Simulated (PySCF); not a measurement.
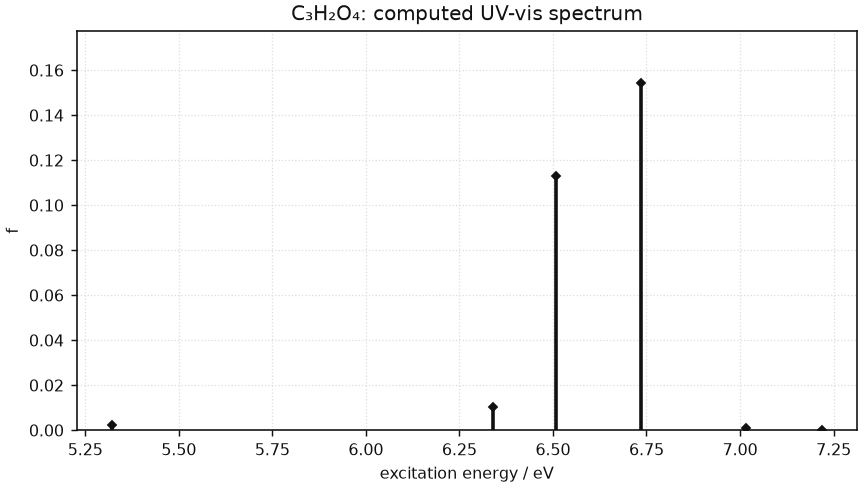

Computed absorption of C₃H₂O₄, SMILES O=c1occ(O)o1. Vertical TDDFT excitations, PBE0/def2-SVPD, PySCF, at a GFN2-xTB geometry (no frequency check), gas phase. The lowest 6 singlet states are shown.

### Does any vertical transition fall in the visible?

No singlet lies below 3.1 eV (beyond 400 nm), so at this level no vertical transition falls in the visible.

### List the transitions behind the spectrum.

| state | E (eV) | λ (nm) | f | main character |
| --- | --- | --- | --- | --- |
| S1 | 5.32 | 233 | 0.002 | HOMO → LUMO (99 %) |
| S2 | 6.34 | 196 | 0.010 | HOMO → LUMO+3 (98 %) |
| S3 | 6.51 | 190 | 0.113 | HOMO → LUMO+2 (97 %) |
| S4 | 6.74 | 184 | 0.154 | HOMO → LUMO+1 (93 %) |
| S5 | 7.02 | 177 | 0.001 | HOMO → LUMO+4 (98 %) |
| S6 | 7.22 | 172 | 0.000 | HOMO−1 → LUMO+2 (95 %) |

Note: states above the negative HOMO energy depend on the basis; the tight-binding geometry is rougher than a DFT one and adds to the error; core orbitals are frozen in the response.

The TDDFT PBE0/def2-SVPD run behind this (9 atoms in its input) took 20 s (wall time) on one thread of Intel Xeon Platinum 8488C, with a peak memory of 0.71 GiB. The host was shared with other jobs.
